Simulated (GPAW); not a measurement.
# Settings that the conductance of CO in line between two Cr chains needs, part 3 of 5

How do the numerical settings move the conductance of CO in line between two Cr chains?

GPAW 26.7.0; GPAW LCAO, PAW setups; Landauer transmission from Green's functions with principal layers (ASE), zero bias.

So far, conductance (G₀): step 2 (the reference run) 0.993; step 3 (8 atoms, SCF mesh 1×1×5) 1.02; step 4 (10 atoms, SCF mesh 1×1×4) 1.00; step 5 (16 atoms, SCF mesh 1×1×2) 0.987; step 6 (20 atoms, SCF mesh 1×1×2) 1.01.

### Step 8. Width of the vacuum box

The images of the wire across the vacuum must not overlap or polarise each other.

This step: GPAW LCAO, PAW setups; Landauer transmission from Green's functions with principal layers (ASE), zero bias (GPAW 26.7.0).

System of this step: CO in line between two Cr chains. The cell holds 12 atoms: 10 Cr, 1 C and 1 O. Its edges and angles: a = 5.000 Å, b = 5.000 Å, c = 26.170 Å, α = 90.0°, β = 90.0°, γ = 90.0°. Regions: left lead, 5 atoms (5 Cr); channel, 2 atoms (1 C and 1 O); right lead, 5 atoms (5 Cr). Vacuum lies along a and b. The structure is stacked along c, and the current runs across the ab planes.

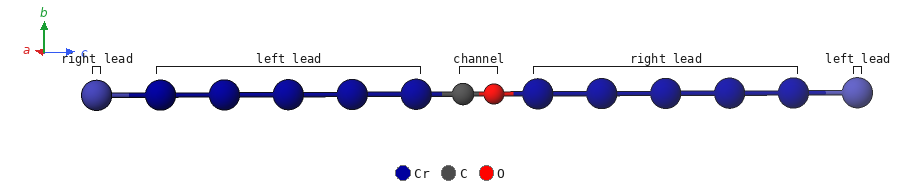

The cell of this step (chromium blue, carbon dark grey, oxygen red). Some periodic images of atoms are drawn too.

The input, run.py:

```python
import json
import numpy as np
from ase import Atoms
from ase.transport.calculators import TransportCalculator
from gpaw import GPAW, FermiDirac
from gpaw.lcao.tools import get_lcao_hamiltonian
from scipy.linalg import eigh

# The junction with lead layers at both ends, along the third cell vector
device = Atoms(
    ['Cr', 'Cr', 'Cr', 'Cr', 'Cr', 'C', 'O', 'Cr', 'Cr', 'Cr', 'Cr', 'Cr'],
    positions=[
        [2.50000, 2.50000, 1.20000],
        [2.50000, 2.50000, 3.60000],
        [2.50000, 2.50000, 6.00000],
        [2.50000, 2.50000, 8.40000],
        [2.50000, 2.50000, 10.80000],
        [2.50000, 2.50000, 12.55990],
        [2.50000, 2.50000, 13.71990],
        [2.50000, 2.50000, 15.36970],
        [2.50000, 2.50000, 17.76970],
        [2.50000, 2.50000, 20.16970],
        [2.50000, 2.50000, 22.56970],
        [2.50000, 2.50000, 24.96970]],
    cell=[[5.0, 0.0, 0.0], [0.0, 5.0, 0.0], [0.0, 0.0, 26.1697]],
    pbc=True,
    magmoms=[4.0, 4.0, 4.0, 4.0, 4.0, 0.0, 0.0, 4.0, 4.0, 4.0, 4.0, 4.0])

# One principal layer of the lead: the first 3 atoms of the device
lead = Atoms(
    ['Cr', 'Cr', 'Cr'],
    positions=[
        [2.50000, 2.50000, 1.20000],
        [2.50000, 2.50000, 3.60000],
        [2.50000, 2.50000, 6.00000]],
    cell=[[5.0, 0.0, 0.0], [0.0, 5.0, 0.0], [0.0, 0.0, 7.2]],
    pbc=True,
    magmoms=[4.0, 4.0, 4.0])

settings = dict(mode='lcao', basis='szp(dzp)', xc='LDA', h=0.18,
                occupations=FermiDirac(0.1), maxiter=250,
                mixer=dict(beta=0.05, nmaxold=8, weight=100.0),
                convergence=dict(density=0.0001))
energies = np.arange(-2, 2 + 1e-9, 0.05)
eta = 0.0001
n1, n2 = 1, 1
# k and -k transmit alike, so half of the mesh across the current serves
mesh = [(i, j) for i in range(n1) for j in range(n2) if (i, j) <= (-i % n1, -j % n2)]
weights = np.array([1 if (i, j) == (-i % n1, -j % n2) else 2 for i, j in mesh]) / (n1 * n2)

# [... helper functions left out ...]
fermi_lead = ground_state(lead, (1, 1, 16), 'lead.txt')
fermi_device = ground_state(device, (1, 1, 3), 'device.txt')
# [... loop over the mesh left out, but for ...]
        # Shift the lead onto the potential of the device's first layer
        shift = ((H[:, 0, 0] - H0[:, 0, 0]) / S0[0, 0]).real.mean()
# [...]
kT = 8.617333e-5 * 300
bias = [0.1, 0.2, 0.5, 1.0, 1.5, 2.0]
# [... integrals and printing left out ...]
```

Launch:

```bash
$ OMP_NUM_THREADS=1 OPENBLAS_NUM_THREADS=2 python run.py
```

What it wrote:

```text
basis functions: device 108, principal layer 27
Fermi level: lead -0.9709 eV, device -1.1960 eV; lead shifted by 0.0100 eV
largest coupling past the next layer 1.78e-05 eV, largest misfit of the first layer 0.052 eV
  E-E_F (eV)   T up        T down      [channel counts left out]
    -2.000    9.1336e-01  4.0780e-03
    -1.950    1.0456e+00  4.5744e-03
    -1.900    1.1806e+00  5.0183e-03
    -1.850    1.3136e+00  5.4063e-03
    -1.800    1.4400e+00  5.7391e-03
    -1.750    1.5554e+00  6.0202e-03
    -1.700    1.6568e+00  6.2553e-03
    -1.650    1.7426e+00  6.4508e-03
    -1.600    1.8128e+00  6.6136e-03
    -1.550    1.8685e+00  6.7500e-03
    -1.500    1.9118e+00  6.8659e-03
    -1.450    1.9448e+00  6.9657e-03
    -1.400    1.9698e+00  7.0565e-03
    -1.350    1.9886e+00  7.1361e-03
    -1.300    2.0028e+00  7.2094e-03
    -1.250    2.0138e+00  7.2771e-03
[...]
1.650    8.9857e-02  1.8944e+00
     1.700    8.9724e-02  1.8988e+00
     1.750    8.9564e-02  1.9014e+00
     1.800    8.9372e-02  1.9024e+00
     1.850    8.9145e-02  1.9020e+00
     1.900    8.8879e-02  1.9003e+00
     1.950    8.8570e-02  1.8971e+00
     2.000    8.8217e-02  1.8925e+00
conductance at 300 K: 0.99908 G0 a cell; thermopower 5.112 uV/K
current from the zero-bias T(E) at 0.1 V: 7.7245 uA
current from the zero-bias T(E) at 0.2 V: 15.298 uA
current from the zero-bias T(E) at 0.5 V: 32.441 uA
current from the zero-bias T(E) at 1.0 V: 55.147 uA
current from the zero-bias T(E) at 1.5 V: 86.418 uA
current from the zero-bias T(E) at 2.0 V: 121.6 uA
```

Run time: 2.8 min. Hardware: 2 threads of Intel Xeon Platinum 8559C (Emerald Rapids), shared host; peak memory 0.75 GiB.

Numbers from this step:

```
conductance                                    : 0.9991 G₀
largest coupling past the next principal layer : 1.78e-5 eV
largest misfit of the first principal layer    : 0.05157 eV
shift that aligns the lead                     : 0.01003 eV
basis functions of the junction                : 108
transmission at the Fermi level, spin up       : 2.006
transmission at the Fermi level, spin down     : 3.73e-4
```

Each spin. The transmission, zone mean by energy, zero at the Fermi level:

```
energy (eV)  T, spin up  T, spin down
    -2.0000       0.913       0.00408
    -1.7500        1.56       0.00602
    -1.5000        1.91       0.00687
    -1.2500        2.01       0.00728
    -1.0000        2.05       0.00751
    -0.7500        2.07       0.00731
    -0.5000        2.08       0.00613
    -0.2500        2.06       0.00355
    -0.1500        2.16       0.00221
     0.0000        2.01        3.7e-4
     0.2500       0.108        0.0299
     0.5000      0.0975         0.622
     0.7500      0.0931          1.35
     1.0000      0.0911          1.58
     1.2500      0.0904          1.76
     1.5000      0.0901          1.87
     1.7500      0.0896          1.90
     2.0000      0.0882          1.89
```

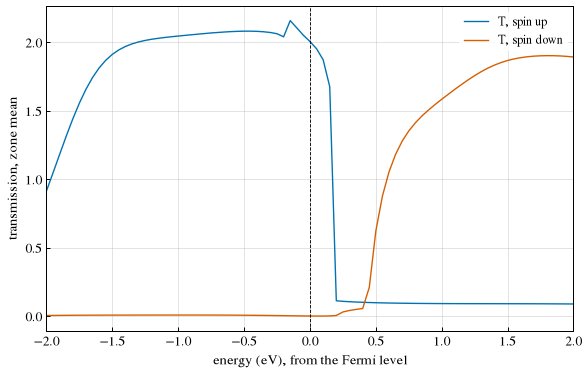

Transmission, zone mean against energy.

Not self-consistent under bias; the bias window is split evenly. Table of current through one cell, from the zero-bias transmission by bias:

```
bias (V)  current through one cell, from the zero-bias transmission (μA)
   0.100                                                            7.72
   0.200                                                            15.3
   0.500                                                            32.4
   1.000                                                            55.1
   1.500                                                            86.4
   2.000                                                             122
```

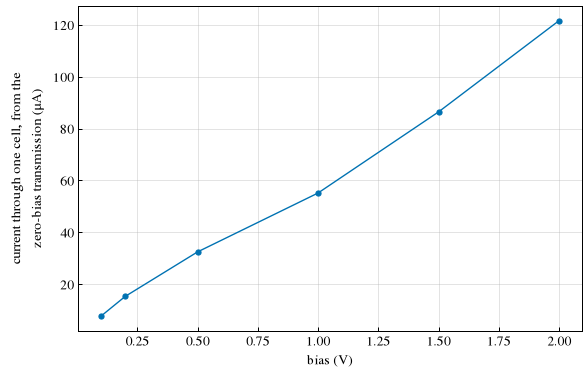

Current through one cell, from the zero-bias transmission against bias.

Site moment by atom:

```
atom  site moment (μB)
 Cr1              3.86
 Cr2              3.85
 Cr3              3.86
 Cr4              3.75
 Cr5              2.72
  C6             -0.09
  O7             -0.03
 Cr8              3.18
 Cr9              3.79
Cr10              3.86
Cr11              3.86
Cr12              3.86
```

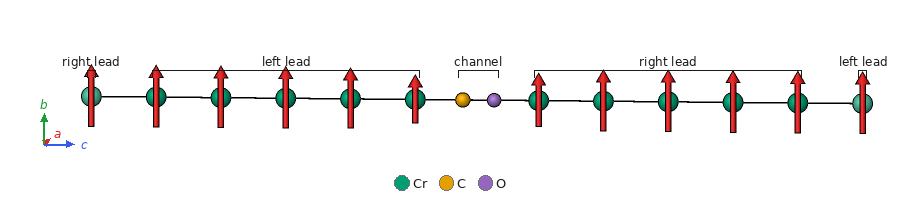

Site moment as arrows, the longest 3.86 μB. Up and down stand for the sign. Arrows give size and sign along the axis of quantisation, drawn up and down the page. Some periodic images of atoms are drawn too.

The conductance, 0.999 G₀, lies 0.7 % above that of the base run.

### Step 9. Varying the width of the vacuum box, box 6 × 6 Å

The cell differs from the one that the last finished run ended in (a 5.000 → 6.000 Å, b 5.000 → 6.000 Å).

run.py, as its differences from that of step 8:

```diff
@@ -12,15 +12,15 @@
     positions=[
-        [2.50000, 2.50000, 1.20000],
-        [2.50000, 2.50000, 3.60000],
-        [2.50000, 2.50000, 6.00000],
-        [2.50000, 2.50000, 8.40000],
-        [2.50000, 2.50000, 10.80000],
-        [2.50000, 2.50000, 12.55990],
-        [2.50000, 2.50000, 13.71990],
-        [2.50000, 2.50000, 15.36970],
-        [2.50000, 2.50000, 17.76970],
-        [2.50000, 2.50000, 20.16970],
-        [2.50000, 2.50000, 22.56970],
-        [2.50000, 2.50000, 24.96970]],
-    cell=[[5.0, 0.0, 0.0], [0.0, 5.0, 0.0], [0.0, 0.0, 26.1697]],
+        [3.00000, 3.00000, 1.20000],
+        [3.00000, 3.00000, 3.60000],
+        [3.00000, 3.00000, 6.00000],
+        [3.00000, 3.00000, 8.40000],
+        [3.00000, 3.00000, 10.80000],
+        [3.00000, 3.00000, 12.55990],
+        [3.00000, 3.00000, 13.71990],
+        [3.00000, 3.00000, 15.36970],
+        [3.00000, 3.00000, 17.76970],
+        [3.00000, 3.00000, 20.16970],
+        [3.00000, 3.00000, 22.56970],
+        [3.00000, 3.00000, 24.96970]],
+    cell=[[6.0, 0.0, 0.0], [0.0, 6.0, 0.0], [0.0, 0.0, 26.1697]],
     pbc=True,
@@ -32,6 +32,6 @@
     positions=[
-        [2.50000, 2.50000, 1.20000],
-        [2.50000, 2.50000, 3.60000],
-        [2.50000, 2.50000, 6.00000]],
-    cell=[[5.0, 0.0, 0.0], [0.0, 5.0, 0.0], [0.0, 0.0, 7.2]],
+        [3.00000, 3.00000, 1.20000],
+        [3.00000, 3.00000, 3.60000],
+        [3.00000, 3.00000, 6.00000]],
+    cell=[[6.0, 0.0, 0.0], [0.0, 6.0, 0.0], [0.0, 0.0, 7.2]],
     pbc=True,
```

What it wrote:

```text
basis functions: device 108, principal layer 27
Fermi level: lead -1.3902 eV, device -1.6395 eV; lead shifted by 0.0157 eV
largest coupling past the next layer 1.77e-05 eV, largest misfit of the first layer 0.052 eV
  E-E_F (eV)   T up        T down      [channel counts left out]
    -2.000    1.1660e+00  4.1989e-03
    -1.950    1.2971e+00  4.7199e-03
    -1.900    1.4202e+00  5.1968e-03
    -1.850    1.5314e+00  5.6242e-03
    -1.800    1.6284e+00  6.0005e-03
    -1.750    1.7105e+00  6.3267e-03
    -1.700    1.7780e+00  6.6066e-03
    -1.650    1.8325e+00  6.8454e-03
    -1.600    1.8757e+00  7.0492e-03
    -1.550    1.9097e+00  7.2243e-03
    -1.500    1.9363e+00  7.3770e-03
    -1.450    1.9572e+00  7.5121e-03
    -1.400    1.9737e+00  7.6739e-03
    -1.350    1.9870e+00  7.7610e-03
    -1.300    1.9978e+00  7.8745e-03
    -1.250    2.0068e+00  7.9878e-03
[...]
1.650    8.7664e-02  1.8732e+00
     1.700    8.7671e-02  1.8789e+00
     1.750    8.7658e-02  1.8831e+00
     1.800    8.7623e-02  1.8858e+00
     1.850    8.7562e-02  1.8873e+00
     1.900    8.7472e-02  1.8876e+00
     1.950    8.7351e-02  1.8867e+00
     2.000    8.7195e-02  1.8845e+00
conductance at 300 K: 0.99572 G0 a cell; thermopower 5.044 uV/K
current from the zero-bias T(E) at 0.1 V: 7.7069 uA
current from the zero-bias T(E) at 0.2 V: 15.312 uA
current from the zero-bias T(E) at 0.5 V: 32.596 uA
current from the zero-bias T(E) at 1.0 V: 57.705 uA
current from the zero-bias T(E) at 1.5 V: 89.724 uA
current from the zero-bias T(E) at 2.0 V: 124.42 uA
```

The job ended after 2.1 min (2 threads; peak memory 0.83 GiB).

Numbers from this step:

- conductance: 0.9957 G₀
- largest coupling past the next principal layer: 1.77e-5 eV
- largest misfit of the first principal layer: 0.05163 eV
- shift that aligns the lead: 0.01569 eV
- transmission at the Fermi level, spin up: 1.988
- transmission at the Fermi level, spin down: 0.005328

Each spin. Table of transmission, zone mean by energy, zero at the Fermi level:

```
energy (eV)  T, spin up  T, spin down
    -2.0000        1.17       0.00420
    -1.7500        1.71       0.00633
    -1.5000        1.94       0.00738
    -1.2500        2.01       0.00799
    -1.0000        2.04       0.00858
    -0.7500        2.06       0.00912
    -0.5000        2.07       0.00920
    -0.2500        2.04       0.00814
    -0.1500        2.18       0.00725
     0.0000        1.99       0.00533
     0.2500       0.101        8.4e-4
     0.5000      0.0919         0.917
     0.7500      0.0885          1.33
     1.0000      0.0874          1.54
     1.2500      0.0873          1.73
     1.5000      0.0876          1.84
     1.7500      0.0877          1.88
     2.0000      0.0872          1.88
```

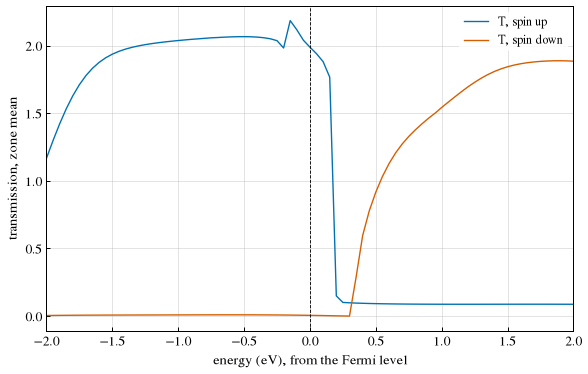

Transmission, zone mean against energy.

Not self-consistent under bias; the bias window is split evenly. Current through one cell, from the zero-bias transmission against bias:

```
bias (V)  current through one cell, from the zero-bias transmission (μA)
   0.100                                                            7.71
   0.200                                                            15.3
   0.500                                                            32.6
   1.000                                                            57.7
   1.500                                                            89.7
   2.000                                                             124
```

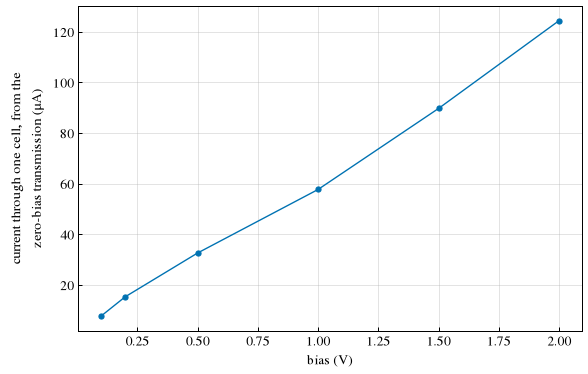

Current through one cell, from the zero-bias transmission, plotted against bias.

Site moment by atom:

```
atom  site moment (μB)
 Cr1              3.87
 Cr2              3.86
 Cr3              3.87
 Cr4              3.75
 Cr5              2.76
  C6             -0.09
  O7             -0.03
 Cr8              3.21
 Cr9              3.79
Cr10              3.87
Cr11              3.86
Cr12              3.87
```

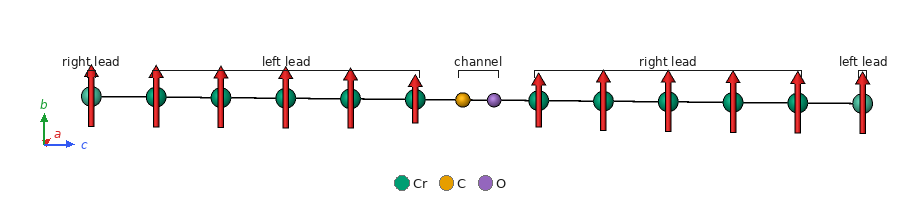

Site moment as arrows, the longest 3.87 μB. Up and down stand for the sign. Arrows give size and sign along the axis of quantisation, drawn up and down the page. Some periodic images of atoms are drawn too.

The conductance, 0.996 G₀, lies 0.3 % above that of the base run.

### Step 10. Width of the vacuum box, box 7.5 × 7.5 Å

The cell differs from the one that the last finished run ended in (a 6.000 → 7.500 Å, b 6.000 → 7.500 Å).

run.py, as its differences from that of step 9:

```diff
@@ -12,15 +12,15 @@
     positions=[
-        [3.00000, 3.00000, 1.20000],
-        [3.00000, 3.00000, 3.60000],
-        [3.00000, 3.00000, 6.00000],
-        [3.00000, 3.00000, 8.40000],
-        [3.00000, 3.00000, 10.80000],
-        [3.00000, 3.00000, 12.55990],
-        [3.00000, 3.00000, 13.71990],
-        [3.00000, 3.00000, 15.36970],
-        [3.00000, 3.00000, 17.76970],
-        [3.00000, 3.00000, 20.16970],
-        [3.00000, 3.00000, 22.56970],
-        [3.00000, 3.00000, 24.96970]],
-    cell=[[6.0, 0.0, 0.0], [0.0, 6.0, 0.0], [0.0, 0.0, 26.1697]],
+        [3.75000, 3.75000, 1.20000],
+        [3.75000, 3.75000, 3.60000],
+        [3.75000, 3.75000, 6.00000],
+        [3.75000, 3.75000, 8.40000],
+        [3.75000, 3.75000, 10.80000],
+        [3.75000, 3.75000, 12.55990],
+        [3.75000, 3.75000, 13.71990],
+        [3.75000, 3.75000, 15.36970],
+        [3.75000, 3.75000, 17.76970],
+        [3.75000, 3.75000, 20.16970],
+        [3.75000, 3.75000, 22.56970],
+        [3.75000, 3.75000, 24.96970]],
+    cell=[[7.5, 0.0, 0.0], [0.0, 7.5, 0.0], [0.0, 0.0, 26.1697]],
     pbc=True,
@@ -32,6 +32,6 @@
     positions=[
-        [3.00000, 3.00000, 1.20000],
-        [3.00000, 3.00000, 3.60000],
-        [3.00000, 3.00000, 6.00000]],
-    cell=[[6.0, 0.0, 0.0], [0.0, 6.0, 0.0], [0.0, 0.0, 7.2]],
+        [3.75000, 3.75000, 1.20000],
+        [3.75000, 3.75000, 3.60000],
+        [3.75000, 3.75000, 6.00000]],
+    cell=[[7.5, 0.0, 0.0], [0.0, 7.5, 0.0], [0.0, 0.0, 7.2]],
     pbc=True,
```

What it wrote:

```text
basis functions: device 108, principal layer 27
Fermi level: lead -1.8951 eV, device -2.1389 eV; lead shifted by 0.0105 eV
largest coupling past the next layer 1.76e-05 eV, largest misfit of the first layer 0.052 eV
  E-E_F (eV)   T up        T down      [channel counts left out]
    -2.000    1.3142e+00  4.2675e-03
    -1.950    1.4310e+00  4.8352e-03
    -1.900    1.5347e+00  5.3561e-03
[...]
1.950    8.5958e-02  1.8745e+00
     2.000    8.5882e-02  1.8734e+00
conductance at 300 K: 0.9966 G0 a cell; thermopower 4.512 uV/K
current from the zero-bias T(E) at 0.1 V: 7.7134 uA
current from the zero-bias T(E) at 0.2 V: 15.326 uA
current from the zero-bias T(E) at 0.5 V: 32.534 uA
current from the zero-bias T(E) at 1.0 V: 58.393 uA
current from the zero-bias T(E) at 1.5 V: 90.282 uA
current from the zero-bias T(E) at 2.0 V: 124.62 uA
```

Elapsed: 2 min, on 2 threads; peak memory 1.1 GiB.

Each spin. Table of transmission, zone mean by energy, zero at the Fermi level:

```
energy (eV)  T, spin up  T, spin down
     -2.000        1.31       0.00427
     -1.800        1.70       0.00623
     -1.600        1.89       0.00737
     -1.400        1.98       0.00800
     -1.200        2.01       0.00852
     -1.000        2.03       0.00912
     -0.800        2.05       0.00979
     -0.600        2.06        0.0104
     -0.400        2.05        0.0106
     -0.200        1.94        0.0100
     -0.150        2.24       0.00972
      0.000        1.99       0.00829
      0.200      0.0998       0.00498
      0.400      0.0891         0.675
      0.600      0.0864          1.12
      0.800      0.0853          1.34
      1.000      0.0851          1.52
      1.200      0.0853          1.68
      1.400      0.0856          1.79
      1.600      0.0859          1.85
      1.800      0.0860          1.87
      2.000      0.0859          1.87
```

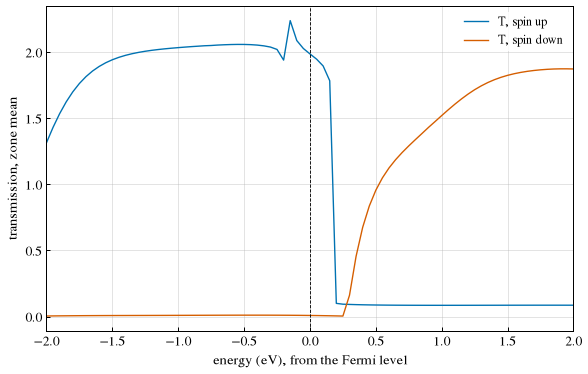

Transmission, zone mean against energy.

The conductance, 0.997 G₀, lies 0.4 % above that of the base run.

(Part 3 of 5 ends here.)

[Logs are printed without paths, hosts, clocks, repeated set-up lines and the standing remarks that a program may print on its own settings, such as how far it seeks lower states.]

[Hosts, paths, dates, database ids (printed as entryN), source tags and the programs' standing remarks are cut or masked in the printed files.]
